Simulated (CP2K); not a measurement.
# AlSiH5O2 (SMILES O[SiH2][O][AlH2]) at revPBE-D3(BJ)/TZV2P-MOLOPT-PBE-GTH (core potential)

What is the energy change on altering one bond length of AlSiH5O2 at revPBE-D3(BJ)/TZV2P-MOLOPT-PBE-GTH (core potential)? 

Program for the calculation: CP2K 2026.2.

### 1 Starting point

The species is AlSiH5O2 (9 atoms), meant as a singlet with charge 0. As SMILES, `O[SiH2][O][AlH2]`. Geometry: relaxed at PBE0-D4/def2-TZVP. This is one conformer, not always the lowest.

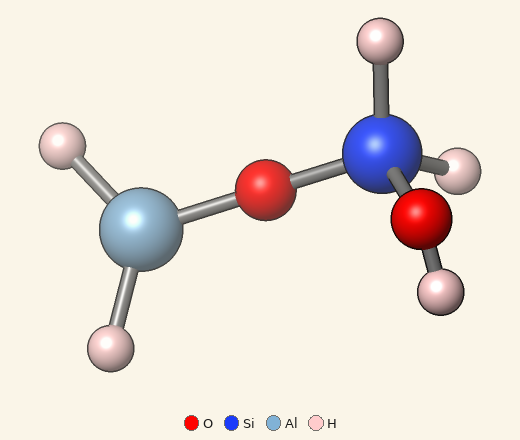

The structure, seen from a chosen angle (oxygen red, silicon blue, aluminium light blue, hydrogen pink).

### 2 A single-point energy at revPBE-D3(BJ)/TZV2P-MOLOPT-PBE-GTH (core potential)

Contents of job.inp:

```
&global
   project job
   run_type ENERGY
   print_level MEDIUM
&end global
&force_eval
   method QUICKSTEP
   &dft
      basis_set_file_name BASIS_MOLOPT_UZH
      potential_file_name POTENTIAL_UZH
      charge 0
      multiplicity 1
      &qs
         method GPW
         eps_default 1.0E-10
      &end qs
      &mgrid
         cutoff 400
         rel_cutoff 50
         ngrids 4
      &end mgrid
      &poisson
         periodic NONE
         poisson_solver MULTIPOLE
      &end poisson
      &scf
         scf_guess ATOMIC
         eps_scf 1.0E-06
         max_scf 40
         &ot ON
            minimizer DIIS
            preconditioner FULL_SINGLE_INVERSE
         &end ot
         &outer_scf
            eps_scf 1.0E-06
            max_scf 5
         &end outer_scf
      &end scf
      &xc
         &xc_functional
            &pbe
               parametrization REVPBE
            &end pbe
         &end xc_functional
         &vdw_potential
            potential_type PAIR_POTENTIAL
            &pair_potential
               type DFTD3(BJ)
               parameter_file_name dftd3.dat
               reference_functional revPBE
               r_cutoff 15
            &end pair_potential
         &end vdw_potential
      &end xc
      &print
         &moments
            periodic F
            reference COM
            max_moment 1
         &end moments
         &mo_cubes
            nlumo 1
            nhomo -1
            write_cube F
         &end mo_cubes
         &hirshfeld OFF
         &end hirshfeld
      &end print
   &end dft
   &subsys
      &cell
         abc [angstrom] 10.4 11.7 9.5
         periodic NONE
      &end cell
      &coord
         O     -0.795100     1.829400    -0.898200
         Si     0.173000     1.196700     0.266900
         O      0.250800    -0.418900     0.197700
         Al     0.325700    -2.080500    -0.060600
         H     -1.740800     1.705800    -0.810900
         H      1.506100     1.782800     0.005000
         H     -0.337300     1.564900     1.614200
         H     -0.959500    -2.795700    -0.636800
         H      1.665600    -2.830600     0.305400
      &end coord
      &topology
         &center_coordinates
         &end center_coordinates
      &end topology
      &kind O
         basis_set TZV2P-MOLOPT-PBE-GTH-q6
         potential GTH-PBE-q6
      &end kind
      &kind Si
         basis_set TZV2P-MOLOPT-PBE-GTH-q4
         potential GTH-PBE-q4
      &end kind
      &kind Al
         basis_set TZV2P-MOLOPT-PBE-GTH-q3
         potential GTH-PBE-q3
      &end kind
      &kind H
         basis_set TZV2P-MOLOPT-PBE-GTH-q1
         potential GTH-PBE-q1
      &end kind
   &end subsys
&end force_eval
```

Started as:

```
$ OMP_NUM_THREADS=1 cp2k.psmp job.inp > job.out
```

Output:

```text
CP2K| version string:                                       CP2K version 2026.2
[...]
 GLOBAL| Method name                                                        CP2K
[...]
 GLOBAL| Run type                                                         ENERGY
[...]
 DFT| Spin restricted Kohn-Sham (RKS) calculation                            RKS
 DFT| Multiplicity                                                             1
[...]
 DFT| Charge                                                                   0
[...]
 FUNCTIONAL| PBE:
[...]
 QS| Method:                                                                 GPW
[...]
 QS| Density cutoff [a.u.]:                                                200.0
[...]
 QS| Relative density cutoff [a.u.]:                                        25.0
[...]
                             - Atoms:                                          9
[...]
                             - Spherical basis functions:                    186
[...]
 Number of electrons:                                                         24
[...]
     1 OT DIIS     0.80E-01    1.7     0.10700861       -39.3335497221 -3.93E+01
[...]
    23 OT DIIS     0.80E-01    1.9     0.00000071       -41.1653079667 -3.31E-10
  *** SCF run converged in    23 steps ***
[...]
  Overlap energy of the core charge distribution:               0.00000007482751
  Self energy of the core charge distribution:               -106.01502200206004
  Core Hamiltonian energy:                                     29.90476003161553
  Hartree energy:                                              45.90605566847295
  Exchange-correlation energy:                                -10.94774404195928
  Dispersion energy:                                           -0.01335769763605
  Total energy:                                               -41.16530796673936
[...]
                     Mulliken Population Analysis
 #  Atom  Element  Kind  Atomic population                           Net charge
       1     O        1          6.363393                             -0.363393
       2     Si       2          3.311516                              0.688484
       3     O        1          6.649353                             -0.649353
       4     Al       3          2.374192                              0.625808
       5     H        4          0.881359                              0.118641
       6     H        4          1.087364                             -0.087364
       7     H        4          1.100200                             -0.100200
       8     H        4          1.118121                             -0.118121
       9     H        4          1.114503                             -0.114503
 # Total charge                             24.000000                  0.000000
[...]
  Dipole moment [Debye]
    X= -0.1009832E+01 Y= -0.8599410E+00 Z=  0.4041913E+00  Total=      1.3865892
[...]
 HOMO - LUMO gap [eV] :    5.096153
 ENERGY| Total FORCE_EVAL ( QS ) energy [hartree]            -41.165307966739363
[...]
```

Wall time 44 s (1 thread of Arm Neoverse V1, shared host); peak memory 0.89 GiB.

### 3 The distorted shape

Contents of job.inp:

```
&global
  project_name job
  run_type ENERGY
  print_level MEDIUM
&end global

&force_eval
  method QUICKSTEP
  &dft
    basis_set_file_name BASIS_MOLOPT_UZH
    potential_file_name POTENTIAL_UZH
    charge 0
    multiplicity 1
    ! Quickstep
    &qs
      method GPW
      eps_default 1.0E-10
    &end qs
    ! real-space grids
    &mgrid
      cutoff 400
      rel_cutoff 50
      ngrids 4
    &end mgrid
    ! cluster boundary conditions
    &poisson
      periodic NONE
      poisson_solver MULTIPOLE
    &end poisson
    &scf
      scf_guess ATOMIC
      eps_scf 1.0E-06
      max_scf 80
      added_mos 3
      &diagonalization
        algorithm STANDARD
      &end diagonalization
      &mixing
        method BROYDEN_MIXING
        alpha 0.3
        nbuffer 8
      &end mixing
    &end scf
    ! functional
    &xc
      &xc_functional
        &pbe
          parametrization REVPBE
        &end pbe
      &end xc_functional
      &vdw_potential
        potential_type PAIR_POTENTIAL
        &pair_potential
          type DFTD3(BJ)
          parameter_file_name dftd3.dat
          reference_functional revPBE
          r_cutoff 15
        &end pair_potential
      &end vdw_potential
    &end xc
    ! extra output
    &print
      &moments
        periodic F
        reference COM
        max_moment 1
      &end moments
      &mo ON
        energies T
        occupation_numbers T
        ndigits 6
        &each
          qs_scf 0
        &end each
        add_last NUMERIC
      &end mo
      &hirshfeld OFF
      &end hirshfeld
    &end print
  &end dft
  ! atoms, cell and kinds
  &subsys
    ! vacuum box
    &cell
      abc [angstrom] 10.4 11.7 9.7
      periodic NONE
    &end cell
    &coord
      O      4.442500     8.180000     3.492734
      Si     5.410600     7.547300     4.657834
      O      5.488400     5.931700     4.588634
      Al     5.563300     4.270100     4.330334
      H      3.496800     8.056400     3.580034
      H      6.743700     8.133400     4.395934
      H      4.823741     7.970740     6.207266
      H      4.278100     3.554900     3.754134
      H      6.903200     3.520000     4.696334
    &end coord
    &kind O
      basis_set TZV2P-MOLOPT-PBE-GTH-q6
      potential GTH-PBE-q6
    &end kind
    &kind Si
      basis_set TZV2P-MOLOPT-PBE-GTH-q4
      potential GTH-PBE-q4
    &end kind
    &kind Al
      basis_set TZV2P-MOLOPT-PBE-GTH-q3
      potential GTH-PBE-q3
    &end kind
    &kind H
      basis_set TZV2P-MOLOPT-PBE-GTH-q1
      potential GTH-PBE-q1
    &end kind
  &end subsys
&end force_eval
```

Started as:

```
$ OMP_NUM_THREADS=1 cp2k.psmp job.inp > job.out
```

Output (excerpt; [...] marks lines left out):

```text
CP2K| version string:                                       CP2K version 2026.2
[...]
 GLOBAL| Method name                                                        CP2K
[...]
 GLOBAL| Run type                                                         ENERGY
[...]
 DFT| Spin restricted Kohn-Sham (RKS) calculation                            RKS
 DFT| Multiplicity                                                             1
[...]
 DFT| Charge                                                                   0
[...]
 FUNCTIONAL| PBE:
[...]
 QS| Method:                                                                 GPW
[...]
 QS| Density cutoff [a.u.]:                                                200.0
[...]
 QS| Relative density cutoff [a.u.]:                                        25.0
[...]
                             - Atoms:                                          9
[...]
                             - Spherical basis functions:                    186
[...]
 Number of electrons:                                                         24
[...]
     1 NoMix/Diag. 0.30E+00    1.7     1.53591821       -40.6287973453 -4.06E+01
[...]
    24 Broy./Diag. 0.30E+00    2.1     0.00000061       -41.1543970531  1.76E-06
  *** SCF run converged in    24 steps ***
[...]
  Overlap energy of the core charge distribution:               0.00000006602968
  Self energy of the core charge distribution:               -106.01502200206004
  Core Hamiltonian energy:                                     29.78809798831137
  Hartree energy:                                              45.98883802034059
  Exchange-correlation energy:                                -10.90298776028129
  Dispersion energy:                                           -0.01332336543901
  Total energy:                                               -41.15439705309871
[...]
                     Mulliken Population Analysis
 #  Atom  Element  Kind  Atomic population                           Net charge
       1     O        1          6.351180                             -0.351180
       2     Si       2          3.311288                              0.688712
       3     O        1          6.640935                             -0.640935
[...]
  Dipole moment [Debye]
    X= -0.8733876E+00 Y= -0.1005086E+01 Z=  0.2165856E-01  Total=      1.3317180
 ENERGY| Total FORCE_EVAL ( QS ) energy [hartree]            -41.154397053098712
[...]
```

Run time: 51 s. Hardware: 1 thread of Arm Neoverse V1, shared host; peak memory 1.6 GiB.

### 4 Outcome

At revPBE-D3(BJ)/TZV2P-MOLOPT-PBE-GTH (core potential):

| quantity | value |
| --- | --- |
| first shape: total energy | -41.16531 Eh |
| first shape: dipole moment | 1.39 D |
| first shape: HOMO energy | -6.95 eV |
| first shape: LUMO energy | -1.86 eV |
| first shape: HOMO–LUMO gap | 5.10 eV |
| first shape: dispersion energy | -35.07 kJ/mol |
| distorted shape: total energy | -41.15440 Eh |
| distorted shape: dipole moment | 1.33 D |
| distorted shape: HOMO energy | -6.90 eV |
| distorted shape: LUMO energy | -1.90 eV |
| distorted shape: HOMO–LUMO gap | 5.00 eV |
| distorted shape: dispersion energy | -34.98 kJ/mol |
| energy change with the Si2–H7 bond stretched from 1.487 to 1.710 Å | 0.297 eV |

In words: With the Si2–H7 bond stretched from 1.487 to 1.710 Å the energy rises by 0.30 eV (6.8 kcal/mol). The first shape isn't relaxed at this level, so the change isn't measured from a minimum.
